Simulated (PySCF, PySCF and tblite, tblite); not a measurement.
**C₈H₁₀: conformers and averaged spectra**

Which conformers does C₈H₁₀ (`C#C[C@H](C=C)C(=C)C`) populate, and what do their averaged NMR parameters look like?

Computed with tblite 0.8.0 (tight binding) and PySCF 2.14.0 (DFT, with response routines of our own); each step states its level. Atoms count from 0 throughout.

### Step 1. The starting structure

18 atoms, charge 0, multiplicity 1; geometry from: MMFF94s geometry.

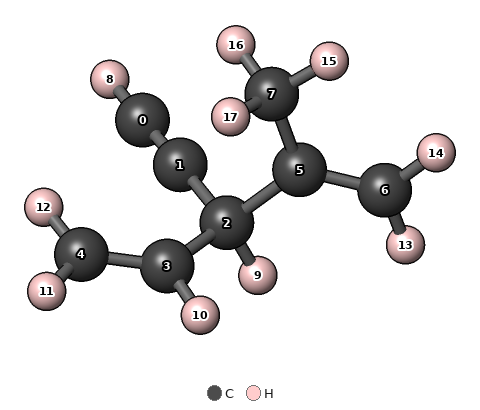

The starting geometry (carbon dark grey, hydrogen pink), atoms numbered.

### Step 2. GFN2-xTB relaxation, conformer 1

Job settings and geometry (Å):

```
{"job": {"xc": "GFN2-xTB", "basis": "xTB", "kind": "relax"}, "charge": 0, "multiplicity": 1}
C      1.108600     2.418800     0.834400
C      0.758400     1.273600     0.770500
C      0.349700    -0.149800     0.736700
C      1.256600    -1.021800    -0.095900
C      2.290000    -0.672100    -0.856500
C     -1.106900    -0.245200     0.249100
C     -2.079400    -0.720000     1.039400
C     -1.400200     0.215000    -1.149200
H      1.401200     3.440600     0.885000
H      0.395600    -0.527900     1.767500
H      1.028800    -2.094800    -0.018400
H      2.863700    -1.423600    -1.395400
H      2.583000     0.366600    -0.984000
H     -1.877900    -1.054600     2.055700
H     -3.110900    -0.783800     0.700700
H     -2.472700     0.105000    -1.381900
H     -1.147100     1.268400    -1.284800
H     -0.849400    -0.388200    -1.884500
```

Command:

```sh
> OMP_NUM_THREADS=1 python ens_run.py task.json out
```

The driver reads the study from task.json and runs its stages one after another.

Output:

```text
step      E/eV     max force
  0    -601.09232    0.813
  1    -601.11942    1.263
  2    -601.13019    1.362
  3    -601.14464    0.688
  4    -601.15377    0.373
  5    -601.15982    0.163
  6    -601.16368    0.167
  7    -601.16641    0.167
  8    -601.16936    0.146
  9    -601.17126    0.115
 10    -601.17276    0.106
 11    -601.17477    0.098
 12    -601.17722    0.116
 13    -601.17929    0.091
 14    -601.18075    0.082
 15    -601.18190    0.066
 16    -601.18296    0.078
 17    -601.18373    0.058
 18    -601.18422    0.054
 19    -601.18467    0.049
 20    -601.18525    0.071
 21    -601.18592    0.073
 22    -601.18652    0.053
 23    -601.18700    0.053
 24    -601.18746    0.050
 25    -601.18799    0.054
 26    -601.18853    0.048
 27    -601.18896    0.048
 28    -601.18928    0.045
 29    -601.18954    0.047
 30    -601.18976    0.038
 31    -601.18976    0.038
 32    -601.18984    0.038
 33    -601.18987    0.121
 34    -601.18997    0.024
 35    -601.19001    0.027
 36    -601.19008    0.022
 37    -601.19016    0.013
 38    -601.19019    0.014
 39    -601.19023    0.018
 40    -601.19026    0.020
 41    -601.19028    0.011
 42    -601.19030    0.009
 43    -601.19032    0.010
 44    -601.19033    0.009
 45    -601.19035    0.008
 46    -601.19035    0.007
 47    -601.19037    0.009
 48    -601.19037    0.009
 49    -601.19038    0.007
 50    -601.19039    0.007
 51    -601.19040    0.010
 52    -601.19041    0.011
 53    -601.19042    0.008
 54    -601.19043    0.008
 55    -601.19043    0.008
 56    -601.19044    0.009
 57    -601.19045    0.008
 58    -601.19046    0.006
 59    -601.19047    0.007
 60    -601.19048    0.011
 61    -601.19049    0.011
 62    -601.19050    0.005
 63    -601.19050    0.004
 64    -601.19050    0.005
 65    -601.19051    0.005
 66    -601.19051    0.005
 67    -601.19051    0.005
 68    -601.19052    0.004
 69    -601.19052    0.006
 70    -601.19053    0.006
 71    -601.19053    0.004
```

Run time: 0.31 s. Hardware: 1 thread of Arm Neoverse V2, shared host.

The energy fell by 0.098 eV, and the atoms moved 0.09 Å (root mean square).

**GFN2-xTB relaxation, conformer 2**

Job settings and geometry (Å):

```
{"job": {"xc": "GFN2-xTB", "basis": "xTB", "kind": "relax"}, "charge": 0, "multiplicity": 1}
C     -1.141400     2.491000    -1.374600
C     -0.826100     1.427100    -0.948600
C     -0.419400     0.092000    -0.413500
C     -1.315300    -0.241400     0.747500
C     -2.156000    -1.294800     0.808800
C      1.037500     0.030500    -0.022100
C      1.768600     1.073900     0.431900
C      1.685400    -1.321500    -0.169700
H     -1.436800     3.440100    -1.757600
H     -0.598300    -0.624200    -1.227100
H     -1.254300     0.406800     1.619900
H     -2.765300    -1.480300     1.684400
H     -2.263700    -1.978600    -0.022600
H      1.341200     2.058300     0.562600
H      2.812100     0.970300     0.702200
H      1.155400    -2.065100     0.454000
H      1.637100    -1.645900    -1.216100
H      2.730400    -1.331900     0.129100
```

Output:

```text
step      E/eV     max force
  0    -601.05295    1.981
  1    -601.03209    4.457
  2    -601.13045    1.294
  3    -601.13375    1.090
  4    -601.15267    0.235
  5    -601.15817    0.202
  6    -601.16913    0.337
  7    -601.17322    0.228
  8    -601.17573    0.122
  9    -601.17749    0.182
 10    -601.17898    0.111
 11    -601.18020    0.086
 12    -601.18138    0.109
 13    -601.18315    0.194
 14    -601.18479    0.180
 15    -601.18589    0.084
 16    -601.18659    0.077
 17    -601.18732    0.089
 18    -601.18801    0.106
 19    -601.18844    0.063
 20    -601.18866    0.040
 21    -601.18866    0.040
 22    -601.18876    0.038
 23    -601.18914    0.107
 24    -601.18913    0.182
 25    -601.18931    0.048
 26    -601.18942    0.040
 27    -601.18964    0.075
 28    -601.18998    0.065
 29    -601.19017    0.042
 30    -601.19042    0.043
 31    -601.19060    0.059
 32    -601.19076    0.046
 33    -601.19091    0.035
 34    -601.19110    0.042
 35    -601.19129    0.053
 36    -601.19144    0.037
 37    -601.19155    0.022
 38    -601.19163    0.026
 39    -601.19171    0.036
 40    -601.19180    0.029
 41    -601.19190    0.029
 42    -601.19199    0.021
 43    -601.19206    0.021
 44    -601.19211    0.016
 45    -601.19216    0.021
 46    -601.19222    0.021
 47    -601.19227    0.021
 48    -601.19232    0.020
 49    -601.19238    0.021
 50    -601.19243    0.017
 51    -601.19249    0.022
 52    -601.19253    0.018
 53    -601.19256    0.021
 54    -601.19262    0.023
 55    -601.19269    0.033
 56    -601.19279    0.033
 57    -601.19288    0.028
 58    -601.19297    0.022
 59    -601.19307    0.029
 60    -601.19318    0.040
 61    -601.19328    0.033
 62    -601.19337    0.025
 63    -601.19346    0.025
 64    -601.19356    0.033
 65    -601.19366    0.029
 66    -601.19375    0.024
 67    -601.19382    0.024
 68    -601.19389    0.023
 69    -601.19395    0.024
 70    -601.19399    0.015
 71    -601.19401    0.012
 72    -601.19403    0.011
 73    -601.19404    0.011
 74    -601.19405    0.008
 75    -601.19406    0.010
 76    -601.19407    0.011
 77    -601.19409    0.013
 78    -601.19410    0.009
 79    -601.19411    0.009
 80    -601.19412    0.010
 81    -601.19413    0.014
 82    -601.19415    0.011
 83    -601.19416    0.011
 84    -601.19417    0.012
 85    -601.19419    0.016
 86    -601.19421    0.012
 87    -601.19422    0.012
 88    -601.19424    0.032
 89    -601.19425    0.013
 90    -601.19427    0.012
 91    -601.19431    0.014
 92    -601.19433    0.013
 93    -601.19436    0.013
 94    -601.19440    0.014
 95    -601.19442    0.014
 96    -601.19444    0.012
 97    -601.19446    0.008
 98    -601.19447    0.011
 99    -601.19449    0.011
100    -601.19450    0.006
101    -601.19450    0.005
102    -601.19451    0.006
103    -601.19451    0.007
104    -601.19452    0.007
105    -601.19453    0.006
106    -601.19454    0.006
107    -601.19455    0.006
108    -601.19456    0.007
109    -601.19457    0.005
110    -601.19457    0.005
111    -601.19458    0.006
112    -601.19458    0.007
113    -601.19459    0.006
114    -601.19460    0.006
115    -601.19461    0.006
116    -601.19462    0.007
117    -601.19463    0.007
118    -601.19464    0.008
119    -601.19465    0.008
120    -601.19466    0.005
121    -601.19466    0.005
122    -601.19466    0.005
123    -601.19467    0.004
124    -601.19467    0.004
```

It took 0.53 s on 1 thread of Arm Neoverse V2, shared host.

Relaxing gained 0.142 eV and moved the atoms by 0.12 Å on average (rms).

### Step 3. GFN2-xTB relaxation, conformer 3

Job settings and geometry (Å):

```
{"job": {"xc": "GFN2-xTB", "basis": "xTB", "kind": "relax"}, "charge": 0, "multiplicity": 1}
C     -0.203000     2.907700    -0.384000
C      0.072600     1.791200    -0.080200
C      0.449000     0.405900     0.325600
C      1.373100    -0.169900    -0.717600
C      2.583400    -0.690000    -0.432900
C     -0.814600    -0.441700     0.510500
C     -1.090500    -1.013300     1.693700
C     -1.729100    -0.624300    -0.658000
H     -0.463100     3.903600    -0.658700
H      0.970700     0.476300     1.284500
H      1.030400    -0.173900    -1.744400
H      3.201600    -1.093200    -1.233500
H      2.975200    -0.717300     0.580000
H     -0.436300    -0.897100     2.555900
H     -1.983600    -1.614900     1.840900
H     -2.120000     0.333600    -1.006300
H     -1.219500    -1.126200    -1.484700
H     -2.604900    -1.250300    -0.402400
```

Output:

```text
step      E/eV     max force
  0    -601.07461    1.805
  1    -601.05387    4.170
  2    -601.13605    0.903
  3    -601.14129    1.106
  4    -601.15545    0.256
  5    -601.16111    0.234
  6    -601.16644    0.250
  7    -601.16884    0.125
  8    -601.17109    0.110
  9    -601.17302    0.177
 10    -601.17428    0.148
 11    -601.17508    0.084
 12    -601.17585    0.089
 13    -601.17691    0.148
 14    -601.17770    0.119
 15    -601.17833    0.059
 16    -601.17892    0.063
 17    -601.17956    0.106
 18    -601.18004    0.085
 19    -601.18032    0.033
 20    -601.18032    0.033
 21    -601.18043    0.028
 22    -601.18071    0.066
 23    -601.18069    0.161
 24    -601.18085    0.032
 25    -601.18097    0.040
 26    -601.18121    0.105
 27    -601.18140    0.095
 28    -601.18157    0.042
 29    -601.18174    0.043
 30    -601.18194    0.097
 31    -601.18220    0.114
 32    -601.18251    0.073
 33    -601.18281    0.042
 34    -601.18310    0.076
 35    -601.18338    0.095
 36    -601.18364    0.065
 37    -601.18388    0.032
 38    -601.18412    0.068
 39    -601.18435    0.082
 40    -601.18452    0.051
 41    -601.18463    0.030
 42    -601.18472    0.034
 43    -601.18482    0.055
 44    -601.18496    0.051
 45    -601.18510    0.032
 46    -601.18522    0.029
 47    -601.18530    0.030
 48    -601.18537    0.029
 49    -601.18545    0.020
 50    -601.18552    0.021
 51    -601.18559    0.027
 52    -601.18565    0.025
 53    -601.18571    0.025
 54    -601.18579    0.019
 55    -601.18586    0.031
 56    -601.18594    0.033
 57    -601.18602    0.027
 58    -601.18612    0.028
 59    -601.18621    0.028
 60    -601.18629    0.033
 61    -601.18636    0.025
 62    -601.18641    0.017
 63    -601.18644    0.018
 64    -601.18647    0.019
 65    -601.18649    0.012
 66    -601.18651    0.011
 67    -601.18653    0.014
 68    -601.18655    0.015
 69    -601.18656    0.011
 70    -601.18658    0.010
 71    -601.18659    0.011
 72    -601.18661    0.011
 73    -601.18662    0.007
 74    -601.18663    0.007
 75    -601.18664    0.007
 76    -601.18664    0.008
 77    -601.18665    0.007
 78    -601.18666    0.006
 79    -601.18667    0.006
 80    -601.18667    0.006
 81    -601.18668    0.005
 82    -601.18668    0.006
 83    -601.18669    0.008
 84    -601.18671    0.011
 85    -601.18672    0.011
 86    -601.18673    0.009
 87    -601.18674    0.008
 88    -601.18674    0.007
 89    -601.18675    0.007
 90    -601.18675    0.006
 91    -601.18675    0.004
```

Wall time 0.42 s (1 thread of Arm Neoverse V2, shared host).

Relaxing gained 0.112 eV and moved the atoms by 0.10 Å on average (rms).

**GFN2-xTB relaxation, conformer 4**

Job settings and geometry (Å):

```
{"job": {"xc": "GFN2-xTB", "basis": "xTB", "kind": "relax"}, "charge": 0, "multiplicity": 1}
C      0.315700     1.016900    -2.688200
C      0.351200     0.725600    -1.534000
C      0.427200     0.356300    -0.088800
C      1.577700    -0.581100     0.101800
C      2.564400    -0.412600     1.008400
C     -0.939900    -0.190600     0.353200
C     -1.208100    -1.479700     0.612200
C     -2.004900     0.857500     0.544400
H      0.268600     1.278100    -3.718000
H      0.611600     1.270500     0.492800
H      1.606600    -1.470400    -0.531400
H      3.368600    -1.135600     1.086700
H      2.585600     0.451200     1.671800
H     -0.463500    -2.268500     0.505700
H     -2.198400    -1.790000     0.945000
H     -2.952100     0.420100     0.914700
H     -1.690700     1.605700     1.275000
H     -2.228400     1.353000    -0.406200
```

Output:

```text
step      E/eV     max force
  0    -601.03289    1.677
  1    -601.03249    3.729
  2    -601.09808    1.108
  3    -601.10650    1.205
  4    -601.12201    0.302
  5    -601.12924    0.286
  6    -601.13553    0.287
  7    -601.13897    0.134
  8    -601.14215    0.140
  9    -601.14474    0.176
 10    -601.14636    0.111
 11    -601.14748    0.083
 12    -601.14863    0.128
 13    -601.14977    0.147
 14    -601.15066    0.125
 15    -601.15129    0.053
 16    -601.15190    0.068
 17    -601.15258    0.108
 18    -601.15305    0.075
 19    -601.15326    0.028
 20    -601.15326    0.028
 21    -601.15334    0.025
 22    -601.15361    0.070
 23    -601.15362    0.136
 24    -601.15376    0.035
 25    -601.15391    0.041
 26    -601.15412    0.087
 27    -601.15430    0.076
 28    -601.15445    0.032
 29    -601.15458    0.043
 30    -601.15476    0.079
 31    -601.15501    0.083
 32    -601.15532    0.044
 33    -601.15563    0.046
 34    -601.15596    0.075
 35    -601.15632    0.095
 36    -601.15670    0.072
 37    -601.15707    0.050
 38    -601.15744    0.055
 39    -601.15780    0.065
 40    -601.15813    0.049
 41    -601.15835    0.035
 42    -601.15849    0.026
 43    -601.15859    0.030
 44    -601.15869    0.029
 45    -601.15878    0.022
 46    -601.15885    0.026
 47    -601.15893    0.026
 48    -601.15902    0.032
 49    -601.15913    0.031
 50    -601.15923    0.030
 51    -601.15932    0.021
 52    -601.15942    0.030
 53    -601.15954    0.033
 54    -601.15965    0.026
 55    -601.15975    0.027
 56    -601.15984    0.023
 57    -601.15997    0.040
 58    -601.16012    0.044
 59    -601.16026    0.028
 60    -601.16035    0.025
 61    -601.16042    0.023
 62    -601.16050    0.027
 63    -601.16057    0.026
 64    -601.16062    0.018
 65    -601.16067    0.017
 66    -601.16071    0.021
 67    -601.16076    0.024
 68    -601.16081    0.020
 69    -601.16085    0.018
 70    -601.16089    0.018
 71    -601.16093    0.020
 72    -601.16097    0.019
 73    -601.16101    0.012
 74    -601.16103    0.012
 75    -601.16107    0.016
 76    -601.16112    0.023
 77    -601.16118    0.023
 78    -601.16123    0.022
 79    -601.16128    0.016
 80    -601.16132    0.016
 81    -601.16137    0.014
 82    -601.16142    0.018
 83    -601.16147    0.018
 84    -601.16151    0.014
 85    -601.16156    0.016
 86    -601.16159    0.014
 87    -601.16162    0.011
 88    -601.16163    0.030
 89    -601.16165    0.017
 90    -601.16166    0.012
 91    -601.16169    0.014
 92    -601.16171    0.014
 93    -601.16174    0.017
 94    -601.16177    0.016
 95    -601.16181    0.014
 96    -601.16187    0.019
 97    -601.16195    0.021
 98    -601.16205    0.023
 99    -601.16216    0.025
100    -601.16227    0.026
101    -601.16236    0.021
102    -601.16241    0.016
103    -601.16245    0.012
104    -601.16248    0.016
105    -601.16251    0.017
106    -601.16255    0.016
107    -601.16260    0.016
108    -601.16265    0.019
109    -601.16271    0.020
110    -601.16277    0.019
111    -601.16283    0.019
112    -601.16287    0.015
113    -601.16291    0.014
114    -601.16295    0.016
115    -601.16299    0.014
116    -601.16304    0.014
117    -601.16307    0.012
118    -601.16309    0.014
119    -601.16312    0.014
120    -601.16317    0.016
121    -601.16325    0.021
122    -601.16335    0.024
123    -601.16347    0.030
124    -601.16358    0.029
125    -601.16367    0.020
126    -601.16373    0.019
127    -601.16376    0.015
128    -601.16379    0.016
129    -601.16381    0.018
130    -601.16383    0.012
131    -601.16387    0.010
132    -601.16389    0.009
133    -601.16391    0.010
134    -601.16393    0.011
135    -601.16395    0.008
136    -601.16397    0.009
137    -601.16399    0.009
138    -601.16400    0.006
139    -601.16400    0.005
140    -601.16401    0.004
```

Wall time 0.61 s (1 thread of Arm Neoverse V2, shared host).

Relaxing gained 0.131 eV and moved the atoms by 0.23 Å on average (rms).

(Continued in part 2 of 4.)
